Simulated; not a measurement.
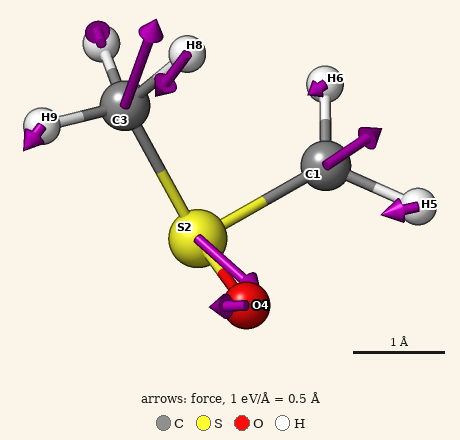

Starting geometry of C2H5OS (multiplicity 2) (coarse preliminary run) with the computed forces as purple arrows. A ball-and-stick model, seen at a tilt.

The start comes from a force field.

All numbers below come from an electronic-structure code, UKS PBE-D4/def2-SVP. Settings: force threshold 0.03 eV/Å; at most 200 steps.

### Is this structure relaxed? If not, where do the atoms go?

It isn't relaxed: the largest force vector, on a C atom, is 2.75 eV/Å. The final displacements follow the starting forces only in part (cosine between the two patterns 0.33). The largest move after the best rigid fit is that of an H atom, 0.31 Å. Largest moves by element: H 0.31 Å, S 0.16 Å, C 0.14 Å, O 0.09 Å. Among the contacts that change: C–S 1.781 → 1.854 Å, C–H 1.163 → 1.106 Å, O–S 1.540 → 1.511 Å, C–H 1.081 → 1.107 Å. Among the angles between lasting bonds that change: C–S–O 102.8° → 112.2°, S–C–H 125.1° → 116.6°, H–C–H 113.0° → 119.7°. After 4 accepted moves (5 points after the start) the energy has fallen by 8.05 kcal/mol. Largest force component: 2.6 eV/Å at the start, 0.013 eV/Å at the end. The line search rejected the trial step at point 3 of the run, counted from 0.

Timing: a run of the calculation behind this (9 atoms in its input) needed 8.5 s of wall time on 4 threads of Arm Neoverse V2. The command was `dft run in.yaml --threads 4 --pin off --events-out ev --progress --plain --max-ram 10444MiB`. The host was shared, so the time is rough. The program was a development build.
